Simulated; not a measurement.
Run report: Al₂Cl₄F₂, molecular dynamics (part 3 of 3)

Al₂Cl₄F₂, SMILES [Cl][Al-]1([Cl])[F+][Al-]([Cl])([Cl])[F+]1; RKS BLYP-d3bjatm/def2-SVP. The geometry comes from this level: PBE0-D4/def2-TZVP.

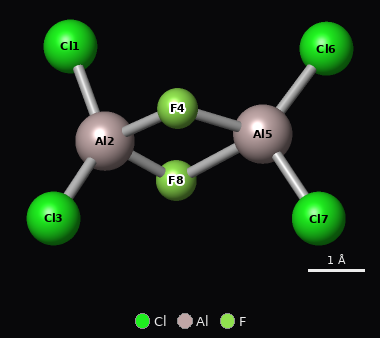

*The geometry at step 42 of the log (ball-and-stick view, seen at a tilt; atoms are numbered from 1 in the order of the input).*

**Trajectory as extended XYZ, continued**
```
8
Properties=species:S:1:pos:R:3:forces:R:3 step=33 time_fs=16.5 energy=-68706.72064 temperature=977.5
Cl   -0.9598   -2.1729    1.7077    0.2659  -0.1363  -0.0759
Al    0.4092   -1.3865    0.2910   -2.3219  -0.2987   1.5656
Cl    2.1333   -2.0332   -0.4061    2.5716  -1.2653  -0.9856
F     0.7302    0.2918    0.8373   -0.2556   1.2649   0.0581
Al   -0.2965    1.3072   -0.3199   -1.0889  -1.7164   0.9959
Cl   -2.0047    2.2002    0.5402    0.2329  -0.3638  -0.0708
Cl    0.8181    2.3363   -1.6383    0.9889   0.7099  -1.1510
F    -0.5796   -0.6809   -0.9647   -0.3930   1.8055  -0.3364
8
Properties=species:S:1:pos:R:3:forces:R:3 step=34 time_fs=17.0 energy=-68706.73085 temperature=971.1
Cl   -0.9623   -2.1694    1.7074    0.2497  -0.1479  -0.0582
Al    0.4082   -1.3905    0.2907   -2.2399  -0.2592   1.5129
Cl    2.1361   -2.0345   -0.4062    2.5121  -1.2472  -0.9581
F     0.7352    0.2906    0.8353   -0.2880   1.2286   0.0431
Al   -0.2978    1.3057   -0.3165   -0.9715  -1.6655   0.8982
Cl   -2.0007    2.2040    0.5438    0.2053  -0.3611  -0.0556
Cl    0.8173    2.3397   -1.6385    0.9203   0.6486  -1.0755
F    -0.5782   -0.6842   -0.9674   -0.3881   1.8037  -0.3069
8
Properties=species:S:1:pos:R:3:forces:R:3 step=35 time_fs=17.5 energy=-68706.74274 temperature=1024.4
Cl   -0.9645   -2.1658    1.7071    0.2300  -0.1604  -0.0385
Al    0.4066   -1.3944    0.2901   -2.1287  -0.2235   1.4597
Cl    2.1391   -2.0362   -0.4063    2.4342  -1.2217  -0.9227
F     0.7400    0.2898    0.8338   -0.3227   1.1825   0.0242
Al   -0.2992    1.3042   -0.3127   -0.8463  -1.6098   0.7951
Cl   -1.9965    2.2078    0.5474    0.1723  -0.3560  -0.0379
Cl    0.8166    2.3431   -1.6386    0.8499   0.5849  -0.9977
F    -0.5765   -0.6874   -0.9703   -0.3887   1.8039  -0.2823
8
Properties=species:S:1:pos:R:3:forces:R:3 step=36 time_fs=18.0 energy=-68706.75670 temperature=1076.2
Cl   -0.9663   -2.1624    1.7067    0.2056  -0.1747  -0.0141
Al    0.4048   -1.3985    0.2897   -2.0021  -0.1821   1.4006
Cl    2.1424   -2.0377   -0.4064    2.3474  -1.1922  -0.8840
F     0.7448    0.2896    0.8325   -0.3582   1.1212   0.0043
Al   -0.3006    1.3019   -0.3087   -0.7151  -1.5358   0.6766
Cl   -1.9922    2.2116    0.5510    0.1393  -0.3517  -0.0203
Cl    0.8162    2.3468   -1.6386    0.7698   0.5118  -0.9088
F    -0.5750   -0.6907   -0.9733   -0.3868   1.8035  -0.2543
8
Properties=species:S:1:pos:R:3:forces:R:3 step=37 time_fs=18.5 energy=-68706.77001 temperature=1114.0
Cl   -0.9681   -2.1592    1.7060    0.1759  -0.1918   0.0163
Al    0.4028   -1.4029    0.2895   -1.8647  -0.1387   1.3392
Cl    2.1457   -2.0392   -0.4065    2.2598  -1.1629  -0.8454
F     0.7498    0.2894    0.8312   -0.3946   1.0600  -0.0135
Al   -0.3023    1.2994   -0.3043   -0.5727  -1.4553   0.5481
Cl   -1.9878    2.2156    0.5548    0.1047  -0.3465  -0.0018
Cl    0.8161    2.3507   -1.6390    0.6820   0.4310  -0.8105
F    -0.5733   -0.6939   -0.9756   -0.3904   1.8042  -0.2324
8
Properties=species:S:1:pos:R:3:forces:R:3 step=38 time_fs=19.0 energy=-68706.78261 temperature=1168.2
Cl   -0.9700   -2.1564    1.7050    0.1431  -0.2097   0.0499
Al    0.4003   -1.4073    0.2893   -1.7041  -0.1023   1.2776
Cl    2.1490   -2.0408   -0.4067    2.1593  -1.1292  -0.8019
F     0.7549    0.2892    0.8302   -0.4341   0.9984  -0.0321
Al   -0.3044    1.2969   -0.2995   -0.4245  -1.3682   0.4153
Cl   -1.9838    2.2200    0.5586    0.0724  -0.3426   0.0159
Cl    0.8161    2.3544   -1.6395    0.5890   0.3451  -0.7061
F    -0.5716   -0.6971   -0.9775   -0.4011   1.8085  -0.2188
8
Properties=species:S:1:pos:R:3:forces:R:3 step=39 time_fs=19.5 energy=-68706.79450 temperature=1145.4
Cl   -0.9720   -2.1539    1.7041    0.1098  -0.2262   0.0837
Al    0.3976   -1.4115    0.2892   -1.5331  -0.0662   1.2091
Cl    2.1523   -2.0426   -0.4073    2.0489  -1.0917  -0.7544
F     0.7600    0.2897    0.8294   -0.4745   0.9287  -0.0505
Al   -0.3064    1.2944   -0.2942   -0.2814  -1.2755   0.2808
Cl   -1.9800    2.2247    0.5629    0.0436  -0.3400   0.0318
Cl    0.8164    2.3580   -1.6401    0.4960   0.2596  -0.6017
F    -0.5698   -0.7000   -0.9797   -0.4093   1.8112  -0.1987
8
Properties=species:S:1:pos:R:3:forces:R:3 step=40 time_fs=20.0 energy=-68706.80447 temperature=1166.5
Cl   -0.9737   -2.1516    1.7035    0.0750  -0.2418   0.1172
Al    0.3945   -1.4156    0.2893   -1.3592  -0.0305   1.1378
Cl    2.1553   -2.0445   -0.4077    1.9382  -1.0548  -0.7067
F     0.7650    0.2903    0.8285   -0.5141   0.8578  -0.0658
Al   -0.3084    1.2919   -0.2889   -0.1408  -1.1806   0.1450
Cl   -1.9762    2.2292    0.5673    0.0153  -0.3375   0.0473
Cl    0.8169    2.3615   -1.6407    0.4042   0.1754  -0.4986
F    -0.5678   -0.7027   -0.9823   -0.4187   1.8120  -0.1762
8
Properties=species:S:1:pos:R:3:forces:R:3 step=41 time_fs=20.5 energy=-68706.81340 temperature=1185.6
Cl   -0.9752   -2.1494    1.7030    0.0330  -0.2604   0.1580
Al    0.3909   -1.4198    0.2895   -1.1698   0.0033   1.0562
Cl    2.1582   -2.0467   -0.4077    1.8199  -1.0157  -0.6565
F     0.7699    0.2911    0.8273   -0.5511   0.7866  -0.0757
Al   -0.3105    1.2891   -0.2834   -0.0007  -1.0803   0.0031
Cl   -1.9726    2.2334    0.5719   -0.0132  -0.3344   0.0632
Cl    0.8173    2.3652   -1.6414    0.3108   0.0894  -0.3932
F    -0.5659   -0.7050   -0.9846   -0.4290   1.8115  -0.1550
8
Properties=species:S:1:pos:R:3:forces:R:3 step=42 time_fs=21.0 energy=-68706.82001 temperature=1229.2
Cl   -0.9766   -2.1469    1.7023   -0.0162  -0.2831   0.2064
Al    0.3873   -1.4241    0.2901   -0.9724   0.0401   0.9681
Cl    2.1613   -2.0489   -0.4074    1.7014  -0.9775  -0.6069
F     0.7749    0.2917    0.8261   -0.5868   0.7186  -0.0823
Al   -0.3128    1.2861   -0.2777    0.1456  -0.9820  -0.1426
Cl   -1.9687    2.2376    0.5765   -0.0462  -0.3285   0.0814
Cl    0.8179    2.3688   -1.6422    0.2163   0.0023  -0.2862
F    -0.5640   -0.7069   -0.9862   -0.4418   1.8100  -0.1379
8
Properties=species:S:1:pos:R:3:forces:R:3 step=43 time_fs=21.5 energy=-68706.82252 temperature=1160.7
Cl   -0.9778   -2.1444    1.7017   -0.0668  -0.3071   0.2558
Al    0.3838   -1.4285    0.2907   -0.7796   0.0709   0.8807
Cl    2.1644   -2.0511   -0.4070    1.5879  -0.9420  -0.5595
F     0.7792    0.2916    0.8247   -0.6179   0.6657  -0.0841
Al   -0.3154    1.2833   -0.2722    0.2926  -0.8980  -0.2812
Cl   -1.9645    2.2417    0.5811   -0.0848  -0.3187   0.1024
Cl    0.8183    2.3723   -1.6431    0.1285  -0.0792  -0.1865
F    -0.5618   -0.7088   -0.9878   -0.4599   1.8084  -0.1277
8
Properties=species:S:1:pos:R:3:forces:R:3 step=44 time_fs=22.0 energy=-68706.82317 temperature=1134.8
Cl   -0.9791   -2.1418    1.7015   -0.1134  -0.3287   0.3010
Al    0.3804   -1.4326    0.2914   -0.5932   0.0957   0.7902
Cl    2.1677   -2.0536   -0.4067    1.4706  -0.9049  -0.5107
F     0.7827    0.2914    0.8229   -0.6425   0.6175  -0.0811
Al   -0.3181    1.2808   -0.2672    0.4257  -0.8197  -0.4106
Cl   -1.9604    2.2460    0.5858   -0.1200  -0.3100   0.1212
Cl    0.8188    2.3758   -1.6440    0.0480  -0.1539  -0.0952
F    -0.5596   -0.7107   -0.9895   -0.4753   1.8040  -0.1149
8
Properties=species:S:1:pos:R:3:forces:R:3 step=45 time_fs=22.5 energy=-68706.82331 temperature=1094.5
Cl   -0.9803   -2.1393    1.7017   -0.1574  -0.3486   0.3435
Al    0.3773   -1.4367    0.2923   -0.4185   0.1294   0.6946
Cl    2.1709   -2.0564   -0.4065    1.3544  -0.8681  -0.4632
F     0.7860    0.2918    0.8211   -0.6663   0.5648  -0.0791
Al   -0.3210    1.2782   -0.2626    0.5545  -0.7421  -0.5373
Cl   -1.9566    2.2503    0.5905   -0.1529  -0.3018   0.1385
Cl    0.8192    2.3794   -1.6452   -0.0315  -0.2276  -0.0052
F    -0.5578   -0.7118   -0.9912   -0.4823   1.7939  -0.0918
8
Properties=species:S:1:pos:R:3:forces:R:3 step=46 time_fs=23.0 energy=-68706.82132 temperature=1108.8
Cl   -0.9811   -2.1368    1.7021   -0.2030  -0.3688   0.3871
Al    0.3744   -1.4405    0.2933   -0.2530   0.1699   0.5970
Cl    2.1740   -2.0590   -0.4062    1.2449  -0.8337  -0.4195
F     0.7893    0.2924    0.8195   -0.6930   0.5121  -0.0813
Al   -0.3246    1.2754   -0.2584    0.6876  -0.6672  -0.6624
Cl   -1.9527    2.2546    0.5953   -0.1884  -0.2918   0.1569
Cl    0.8195    2.3833   -1.6467   -0.1112  -0.3022   0.0847
F    -0.5567   -0.7126   -0.9927   -0.4838   1.7817  -0.0625
8
Properties=species:S:1:pos:R:3:forces:R:3 step=47 time_fs=23.5 energy=-68706.81776 temperature=1088.1
Cl   -0.9814   -2.1345    1.7023   -0.2511  -0.3898   0.4331
Al    0.3716   -1.4441    0.2943   -0.0883   0.2099   0.4987
Cl    2.1774   -2.0613   -0.4055    1.1382  -0.8002  -0.3779
F     0.7924    0.2934    0.8178   -0.7168   0.4579  -0.0810
Al   -0.3281    1.2721   -0.2546    0.8104  -0.5857  -0.7842
Cl   -1.9488    2.2588    0.6002   -0.2189  -0.2846   0.1723
Cl    0.8197    2.3874   -1.6484   -0.1892  -0.3761   0.1722
F    -0.5558   -0.7129   -0.9941   -0.4843   1.7686  -0.0333
8
Properties=species:S:1:pos:R:3:forces:R:3 step=48 time_fs=24.0 energy=-68706.81259 temperature=1177.5
Cl   -0.9817   -2.1323    1.7024   -0.2983  -0.4096   0.4781
Al    0.3687   -1.4474    0.2952    0.0780   0.2433   0.4009
Cl    2.1810   -2.0634   -0.4046    1.0296  -0.7661  -0.3360
F     0.7953    0.2947    0.8155   -0.7331   0.4011  -0.0717
Al   -0.3318    1.2683   -0.2506    0.9277  -0.4917  -0.9163
Cl   -1.9451    2.2628    0.6052   -0.2476  -0.2779   0.1871
Cl    0.8199    2.3917   -1.6505   -0.2702  -0.4528   0.2637
F    -0.5549   -0.7127   -0.9954   -0.4862   1.7537  -0.0057
8
Properties=species:S:1:pos:R:3:forces:R:3 step=49 time_fs=24.5 energy=-68706.80359 temperature=1144.1
Cl   -0.9821   -2.1299    1.7023   -0.3427  -0.4274   0.5207
Al    0.3661   -1.4502    0.2959    0.2383   0.2708   0.3083
Cl    2.1846   -2.0654   -0.4037    0.9253  -0.7336  -0.2960
F     0.7982    0.2963    0.8131   -0.7488   0.3463  -0.0601
Al   -0.3359    1.2647   -0.2461    1.0501  -0.3975  -1.0546
Cl   -1.9415    2.2667    0.6104   -0.2806  -0.2681   0.2045
Cl    0.8202    2.3961   -1.6528   -0.3524  -0.5304   0.3566
F    -0.5541   -0.7122   -0.9966   -0.4893   1.7399   0.0206
8
Properties=species:S:1:pos:R:3:forces:R:3 step=50 time_fs=25.0 energy=-68706.79170 temperature=1084.3
Cl   -0.9823   -2.1277    1.7021   -0.3836  -0.4435   0.5598
Al    0.3641   -1.4529    0.2965    0.3790   0.3059   0.2239
Cl    2.1880   -2.0671   -0.4030    0.8352  -0.7060  -0.2621
F     0.8014    0.2981    0.8111   -0.7703   0.2930  -0.0560
Al   -0.3403    1.2611   -0.2422    1.1699  -0.3153  -1.1763
Cl   -1.9379    2.2709    0.6156   -0.3123  -0.2587   0.2208
Cl    0.8206    2.4003   -1.6549   -0.4281  -0.6016   0.4403
F    -0.5534   -0.7117   -0.9978   -0.4899   1.7262   0.0496
```

The run was set up as follows.

**Input file**
```yaml
crystal:
  periodic: [false, false, false]
  atoms:
    - {symbol: Cl, position_ang: [-0.879654, -2.300980, 1.667430]}
    - {symbol: Al, position_ang: [0.363236, -1.279100, 0.371672]}
    - {symbol: Cl, position_ang: [2.116507, -2.049389, -0.403424]}
    - {symbol: F, position_ang: [0.590867, 0.431967, 0.908402]}
    - {symbol: Al, position_ang: [-0.363447, 1.279092, -0.371513]}
    - {symbol: Cl, position_ang: [-2.116264, 2.051328, 0.402616]}
    - {symbol: Cl, position_ang: [0.880694, 2.299126, -1.667554]}
    - {symbol: F, position_ang: [-0.591940, -0.432045, -0.907618]}
basis:
  gaussian: {orbitals: def2-SVP}
hamiltonian: {xc: {name: BLYP}, dispersion: d3bjatm}
md: {timestep: 0.5 fs, n_steps: 50, ensemble: nvt_langevin, temperature: 1500, initial_velocities: maxwell_boltzmann, friction: 0.01, seed: 346}
```

Launched with:
```bash
dft run in.yaml --threads 4 --pin off --events-out ev --progress --plain --max-ram 11315MiB
```

**Results in brief**

```tsv
quantity	value
outcome	finished
mean temperature over the second half	1049 K
trajectory	50 steps, 25 fs
ensemble	nvt_langevin
temperature in the input	1500 K
time step	0.5 fs
potential energy (last step)	−68706.7921 eV
mean-field energy (last step)	−68706.0983 eV
dispersion energy (last step)	−0.6938 eV
SCF solution under orbital rotations (last step)	stable
largest force (length of the vector) (last step)	1.795 eV/Å
dipole moment (last step)	0.88 D
hardware	4 threads of Intel Xeon @ 2.50GHz, 15 GiB of memory available, shared host
wall time	79 s (CPU time 4.9 min)
peak memory	0.61 GiB
```

So short a trajectory is not equilibrated. The logged temperature at the start can lie below the typed one, since it is counted over all degrees of freedom. The mean temperature stays far from the 1500 K of the thermostat over the second half: the run isn't equilibrated.
